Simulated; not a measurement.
**Run report: CH₄GeO, geometry relaxation (part 1 of 2)**

System: CH₄GeO.
Method: PBE0/def2-SVP, RKS.

Figures and captions count atoms from 1; the log counts them from 0 in places.

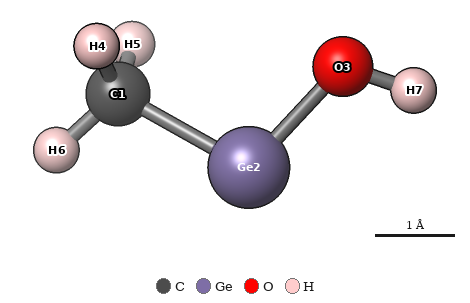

*The starting structure (ball-and-stick view, seen at a tilt; atoms are numbered from 1 in the order of the input). Sticks mark near contacts.*

Bond lengths as drawn: C–Ge 1.96 Å, C–H 1.09 Å, Ge–O 1.78 Å and H–O 0.96 Å.

**Input**
```yaml
basis:
  gaussian:
    orbitals: def2-SVP
crystal:
  periodic: [false, false, false]
  atoms:
    - {symbol: C, position_ang: [0.070000, 1.235100, -0.045900]}
    - {symbol: Ge, position_ang: [-0.661500, -0.553500, 0.272700]}
    - {symbol: O, position_ang: [0.714600, -1.504600, 0.880000]}
    - {symbol: H, position_ang: [0.419500, 1.652400, 0.898100]}
    - {symbol: H, position_ang: [0.906900, 1.122600, -0.737600]}
    - {symbol: H, position_ang: [-0.694800, 1.876200, -0.480900]}
    - {symbol: H, position_ang: [0.584600, -2.453200, 0.797100]}
hamiltonian:
  xc: pbe0
relax: {}
```

Machine: 1 thread of Arm Neoverse V2, 24 GiB of memory available, shared host.

Launch command:
```bash
dft run job.yaml --threads 1 --pin off --max-ram 3480MiB --events-out events.jsonl --progress --plain --runs-dir runs
```

**Log**
```
The last accepted step is kept in runs//last_step.txt (removed where the run ends without a failure and the disk answers)
Functional definition: PBE0
  name "PBE0"
  parameter a = 0.25
  parameter kappa = 0.804
  parameter beta = 0.06672455060314922
  exchange = (1 - a)*pbe_x(kappa = kappa, mu = beta*pi^2/3) + a*exact_x
  correlation = pbe_c(beta = beta)
855 factors; integrals over basis functions are off by at most 2.8e-4 eV
mean field evaluation 1: about -59638.6260 eV, gradient 6.5e1 eV
mean field evaluation 2: about -59614.4179 eV, gradient 1.2e2 eV
mean field evaluation 4: about -59647.1845 eV, gradient 6.0e0 eV
mean field evaluation 8: about -59647.2827 eV, gradient 4.7e-2 eV
mean field -59647.28270516 eV, -2191.9972090343 hartree, gradient 4.2e-5 eV, S^2 0.000000; 0 other end points of the search recorded, 0 dependent functions left out
the calculation of the forces begins
reference -59647.28272737 eV, -2191.9972098504 hartree; 25, 25 occupied and 55, 55 virtual orbitals, 855 factors
relax step   1: F+E_penalty+E_count = -59647.28270516 eV  Δ(F+E_penalty+E_count) = +0.000e0 eV  max|allowed force component| = 1.323e0 eV/Å  Δτ_max = 0.0000 Å  (25 SCF iters, accepted)
these checks for a lower state are left out or cut short: starts, cluster_reference, orbital_swaps, neighbouring_geometries, increment
855 factors; integrals over basis functions are off by at most 3.6e-4 eV
mean field evaluation 16: about -59646.9082 eV, gradient 1.4e1 eV
mean field -59647.38799791 eV, -2192.0010784713 hartree, gradient 1.7e-5 eV, S^2 0.000000; 0 other end points of the search recorded, 0 dependent functions left out
[... from here on the field's lines of each further geometry are left out, up to the last ...]
relax step   2: F+E_penalty+E_count = -59647.38799791 eV  Δ(F+E_penalty+E_count) = -1.053e-1 eV  max|allowed force component| = 1.917e0 eV/Å  Δτ_max = 0.1949 Å  (30 SCF iters, accepted)
relax step   3: F+E_penalty+E_count = -59647.44310325 eV  Δ(F+E_penalty+E_count) = -5.511e-2 eV  max|allowed force component| = 1.344e-1 eV/Å  Δτ_max = 0.0432 Å  (27 SCF iters, accepted)
relax step   4: F+E_penalty+E_count = -59647.44534119 eV  Δ(F+E_penalty+E_count) = -2.238e-3 eV  max|allowed force component| = 1.322e-1 eV/Å  Δτ_max = 0.0165 Å  (27 SCF iters, accepted)
relax step   5: F+E_penalty+E_count = -59647.44437376 eV  Δ(F+E_penalty+E_count) = +9.674e-4 eV  max|allowed force component| = 2.179e-1 eV/Å  Δτ_max = 0.0797 Å  (29 SCF iters, rejected (line search))
relax step   6: F+E_penalty+E_count = -59647.45069197 eV  Δ(F+E_penalty+E_count) = -5.351e-3 eV  max|allowed force component| = 3.863e-2 eV/Å  Δτ_max = 0.0397 Å  (26 SCF iters, accepted)
relax step   7: F+E_penalty+E_count = -59647.45150043 eV  Δ(F+E_penalty+E_count) = -8.085e-4 eV  max|allowed force component| = 2.051e-2 eV/Å  Δτ_max = 0.0486 Å  (29 SCF iters, accepted)
relax step   8: F+E_penalty+E_count = -59647.44630142 eV  Δ(F+E_penalty+E_count) = +5.199e-3 eV  max|allowed force component| = 4.828e-1 eV/Å  Δτ_max = 0.1472 Å  (31 SCF iters, rejected (line search))
relax step   9: F+E_penalty+E_count = -59647.45263271 eV  Δ(F+E_penalty+E_count) = -1.132e-3 eV  max|allowed force component| = 2.371e-2 eV/Å  Δτ_max = 0.0713 Å  (29 SCF iters, accepted)
relax step  10: F+E_penalty+E_count = -59647.45298430 eV  Δ(F+E_penalty+E_count) = -3.516e-4 eV  max|allowed force component| = 1.743e-1 eV/Å  Δτ_max = 0.0732 Å  (30 SCF iters, accepted)
relax step  11: F+E_penalty+E_count = -59647.45368703 eV  Δ(F+E_penalty+E_count) = -7.027e-4 eV  max|allowed force component| = 1.127e-1 eV/Å  Δτ_max = 0.0163 Å  (26 SCF iters, accepted)
relax step  12: F+E_penalty+E_count = -59647.45498780 eV  Δ(F+E_penalty+E_count) = -1.301e-3 eV  max|allowed force component| = 2.938e-2 eV/Å  Δτ_max = 0.0418 Å  (29 SCF iters, accepted)
relax step  13: F+E_penalty+E_count = -59647.45480101 eV  Δ(F+E_penalty+E_count) = +1.868e-4 eV  max|allowed force component| = 1.739e-1 eV/Å  Δτ_max = 0.0941 Å  (29 SCF iters, rejected (line search))
relax step  14: F+E_penalty+E_count = -59647.45504132 eV  Δ(F+E_penalty+E_count) = -5.352e-5 eV  max|allowed force component| = 5.532e-2 eV/Å  Δτ_max = 0.0470 Å  (26 SCF iters, accepted)
relax step  15: F+E_penalty+E_count = -59647.45554822 eV  Δ(F+E_penalty+E_count) = -5.069e-4 eV  max|allowed force component| = 1.081e-1 eV/Å  Δτ_max = 0.0684 Å  (29 SCF iters, accepted)
relax step  16: F+E_penalty+E_count = -59647.45593797 eV  Δ(F+E_penalty+E_count) = -3.897e-4 eV  max|allowed force component| = 5.994e-2 eV/Å  Δτ_max = 0.0231 Å  (26 SCF iters, accepted)
relax step  17: F+E_penalty+E_count = -59647.45637048 eV  Δ(F+E_penalty+E_count) = -4.325e-4 eV  max|allowed force component| = 2.959e-2 eV/Å  Δτ_max = 0.0269 Å  (26 SCF iters, accepted)
relax step  18: F+E_penalty+E_count = -59647.45654664 eV  Δ(F+E_penalty+E_count) = -1.762e-4 eV  max|allowed force component| = 2.846e-2 eV/Å  Δτ_max = 0.0233 Å  (26 SCF iters, accepted)
relax step  19: F+E_penalty+E_count = -59647.45661321 eV  Δ(F+E_penalty+E_count) = -6.656e-5 eV  max|allowed force component| = 7.352e-2 eV/Å  Δτ_max = 0.0420 Å  (26 SCF iters, accepted)
relax step  20: F+E_penalty+E_count = -59647.45676693 eV  Δ(F+E_penalty+E_count) = -1.537e-4 eV  max|allowed force component| = 3.692e-2 eV/Å  Δτ_max = 0.0057 Å  (23 SCF iters, accepted)
relax step  21: F+E_penalty+E_count = -59647.45687746 eV  Δ(F+E_penalty+E_count) = -1.105e-4 eV  max|allowed force component| = 3.689e-3 eV/Å  Δτ_max = 0.0110 Å  (27 SCF iters, accepted)
relax step  22: F+E_penalty+E_count = -59647.45694383 eV  Δ(F+E_penalty+E_count) = -6.637e-5 eV  max|allowed force component| = 6.941e-3 eV/Å  Δτ_max = 0.0204 Å  (26 SCF iters, accepted)
relax step  23: F+E_penalty+E_count = -59647.45686910 eV  Δ(F+E_penalty+E_count) = +7.474e-5 eV  max|allowed force component| = 5.600e-2 eV/Å  Δτ_max = 0.0512 Å  (27 SCF iters, rejected (line search))
relax step  24: F+E_penalty+E_count = -59647.45698061 eV  Δ(F+E_penalty+E_count) = -3.677e-5 eV  max|allowed force component| = 1.223e-2 eV/Å  Δτ_max = 0.0252 Å  (26 SCF iters, accepted)
relax step  25: F+E_penalty+E_count = -59647.45698705 eV  Δ(F+E_penalty+E_count) = -6.445e-6 eV  max|allowed force component| = 3.246e-2 eV/Å  Δτ_max = 0.0286 Å  (26 SCF iters, accepted)
relax step  26: F+E_penalty+E_count = -59647.45704095 eV  Δ(F+E_penalty+E_count) = -5.390e-5 eV  max|allowed force component| = 1.621e-2 eV/Å  Δτ_max = 0.0067 Å  (24 SCF iters, accepted)
relax step  27: F+E_penalty+E_count = -59647.45705188 eV  Δ(F+E_penalty+E_count) = -1.093e-5 eV  max|allowed force component| = 1.080e-2 eV/Å  Δτ_max = 0.0022 Å  (24 SCF iters, accepted)
relax step  28: F+E_penalty+E_count = -59647.45707057 eV  Δ(F+E_penalty+E_count) = -1.869e-5 eV  max|allowed force component| = 2.451e-3 eV/Å  Δτ_max = 0.0103 Å  (27 SCF iters, accepted)
the calculation of the forces begins
reference -59647.45710433 eV, -2192.0036180857 hartree; 25, 25 occupied and 55, 55 virtual orbitals, 855 factors
relax step  29: F+E_penalty+E_count = -59647.45708204 eV  Δ(F+E_penalty+E_count) = -1.147e-5 eV  max|allowed force component| = 6.218e-3 eV/Å  Δτ_max = 0.0154 Å  (27 SCF iters, accepted)
855 factors; integrals over basis functions are off by at most 3.1e-4 eV
mean field evaluation 192: about -59647.4571 eV, gradient 2.3e-5 eV
```

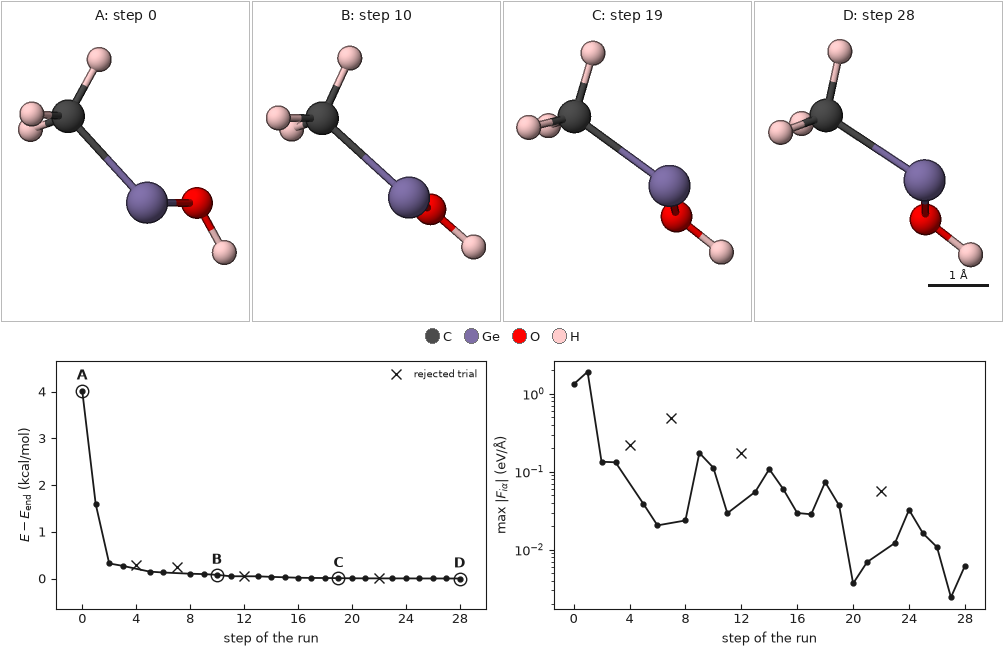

*Frames of the relaxation (ball-and-stick view, seen at a tilt) above the curves, on which the letters mark them (the first geometry is step 0 here and step 1 in the log).*

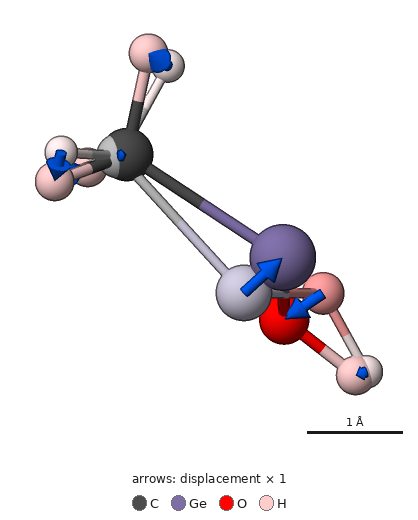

*Start (faint) and end (solid) with the displacements as blue arrows, at true length (ball-and-stick view, seen at a tilt). The two geometries are laid on each other by the best rigid fit.*

The atom that moves furthest after the best rigid fit is Ge2 (0.56 Å). Largest moves by element: Ge 0.56 Å, O 0.49 Å, H 0.37 Å, C 0.09 Å. Among the contacts that change: C1–Ge2 1.958 → 1.984 Å, Ge2–O3 1.780 → 1.797 Å, C1–H4 1.090 → 1.104 Å. Among the angles that change: C1–Ge2–O3 104.8° → 94.9°, Ge2–C1–H5 107.2° → 111.1°, H4–C1–H6 110.2° → 106.7°. The energy falls by 4.02 kcal/mol in 28 geometry steps. Largest force component: 1.3 eV/Å at the start, 0.0062 eV/Å at the end. The line search rejected the trial steps at points 4, 7, 12, 22 (counted from 0) and went back. (Atoms are counted from 1 in the order of the input.)

```
mean field -59647.45708204 eV, -2192.0036172664 hartree, gradient 4.9e-5 eV, S^2 0.000000; 1 other end points of the search recorded, 0 dependent functions left out
the calculation of the forces begins
reference -59647.45710433 eV, -2192.0036180857 hartree; 25, 25 occupied and 55, 55 virtual orbitals, 855 factors
Total energy: -59647.45710433 eV, -2192.0036180857 hartree
Atom 0 at     0.087201     1.192784     0.038931 Å, force     0.000859    -0.001260     0.001100 eV/Å
Atom 1 at    -0.704494    -0.468894     0.778327 Å, force     0.006218    -0.001241    -0.001960 eV/Å
Atom 2 at     0.712333    -1.502717     0.386675 Å, force    -0.005762     0.002007     0.003786 eV/Å
Atom 3 at     0.174315     1.949869     0.837442 Å, force    -0.000247     0.000645     0.000146 eV/Å
Atom 4 at     1.079885     0.999568    -0.394106 Å, force    -0.001583    -0.000450     0.000306 eV/Å
Atom 5 at    -0.578533     1.618901    -0.730924 Å, force    -0.000597     0.000820    -0.001426 eV/Å
Atom 6 at     0.568593    -2.414511     0.667155 Å, force     0.001113    -0.000521    -0.001951 eV/Å
Dipole moment:    -0.099354    -0.070703     0.062815 e Å
```

**Trajectory as extended XYZ (Å, eV, eV/Å), 29 frames, from step=1 to step=29**
```
7
Properties=species:S:1:pos:R:3:forces:R:3 step=1 energy=-59647.28270
C     0.0700    1.2351   -0.0459    0.3022  -0.4509   0.2728
Ge   -0.6615   -0.5535    0.2727   -1.3229  -0.6480  -0.3122
O     0.7146   -1.5046    0.8800    0.8541   0.4836  -0.1208
H     0.4195    1.6524    0.8981    0.2943   0.3448   0.2725
H     0.9069    1.1226   -0.7376    0.3922   0.1695  -0.1732
H    -0.6948    1.8762   -0.4809   -0.2667   0.1816  -0.1144
H     0.5846   -2.4532    0.7971   -0.2532  -0.0804   0.1753
7
Properties=species:S:1:pos:R:3:forces:R:3 step=2 energy=-59647.38800
C     0.0775    1.1864   -0.0218   -0.2458  -0.1253  -0.1718
Ge   -0.7635   -0.5987    0.2285    0.2679   0.0332   0.1109
O     0.7677   -1.4182    0.7136   -0.5903  -1.9165   0.3895
H     0.4399    1.6272    0.9180    0.0175  -0.0537   0.1257
H     0.9302    1.1123   -0.7137    0.0691  -0.0373  -0.0101
H    -0.6785    1.8517   -0.4576    0.0029   0.2166  -0.0433
H     0.5660   -2.3857    0.9166    0.4786   1.8830  -0.4009
7
Properties=species:S:1:pos:R:3:forces:R:3 step=3 energy=-59647.44310
C     0.0666    1.1866   -0.0308   -0.0850  -0.1344  -0.1078
Ge   -0.7559   -0.5987    0.2252   -0.1255  -0.0246   0.0463
O     0.7608   -1.4329    0.6961    0.0319  -0.0376   0.0928
H     0.4323    1.5889    0.9255    0.0415   0.0042   0.0870
H     0.9244    1.0995   -0.7139    0.1001   0.0262  -0.0232
H    -0.6687    1.8823   -0.4562   -0.0114   0.1071  -0.0197
H     0.5799   -2.3506    0.9376    0.0483   0.0592  -0.0754
7
Properties=species:S:1:pos:R:3:forces:R:3 step=4 energy=-59647.44534
C     0.0579    1.1835   -0.0370    0.1023  -0.0482  -0.0198
Ge   -0.7629   -0.5969    0.2374   -0.1322  -0.0715   0.0443
O     0.7594   -1.4321    0.6922    0.0388   0.0107   0.0634
H     0.4315    1.5846    0.9192   -0.0409  -0.0097   0.0807
H     0.9332    1.0962   -0.7004   -0.0017   0.0097  -0.0698
H    -0.6679    1.8909   -0.4613    0.0128   0.0605  -0.0351
H     0.5881   -2.3512    0.9334    0.0209   0.0485  -0.0637
7
Properties=species:S:1:pos:R:3:forces:R:3 step=5 energy=-59647.44437 accepted=F
C     0.0577    1.1719   -0.0392   -0.0823   0.0355   0.0105
Ge   -0.7865   -0.5996    0.2446    0.0118   0.0234  -0.0411
O     0.7458   -1.3845    0.7546   -0.0038  -0.2179  -0.0836
H     0.4302    1.5563    0.9254    0.0103   0.0105   0.0047
H     0.9268    1.0663   -0.7089    0.0075  -0.0159   0.0072
H    -0.6486    1.8998   -0.4656    0.0208   0.0238   0.0103
H     0.6139   -2.3352    0.8727    0.0357   0.1406   0.0920
7
Properties=species:S:1:pos:R:3:forces:R:3 step=6 energy=-59647.45069
C     0.0548    1.1752   -0.0398    0.0386   0.0113  -0.0057
Ge   -0.7878   -0.5925    0.2680   -0.0020  -0.0261   0.0118
O     0.7567   -1.4096    0.6888   -0.0110   0.0087  -0.0043
H     0.4130    1.5692    0.9278   -0.0137  -0.0020  -0.0046
H     0.9378    1.0685   -0.6919   -0.0167  -0.0074   0.0088
H    -0.6454    1.9013   -0.4784    0.0017   0.0084  -0.0010
H     0.6101   -2.3371    0.9090    0.0030   0.0071  -0.0050
7
Properties=species:S:1:pos:R:3:forces:R:3 step=7 energy=-59647.45150
C     0.0548    1.1750   -0.0368    0.0132  -0.0036   0.0094
Ge   -0.7970   -0.5820    0.3146    0.0205  -0.0007   0.0068
O     0.7588   -1.4136    0.6586   -0.0122  -0.0004  -0.0065
H     0.3903    1.5949    0.9285   -0.0053  -0.0026  -0.0080
H     0.9505    1.0474   -0.6663   -0.0097  -0.0028   0.0095
H    -0.6351    1.8923   -0.5050   -0.0047   0.0042  -0.0089
H     0.6170   -2.3391    0.8899   -0.0017   0.0058  -0.0023
```

The run behind this (7 atoms in its input) took 65 s of wall time on one thread of Arm Neoverse V2. The machine was shared, so the time is rough. The program was a development build.
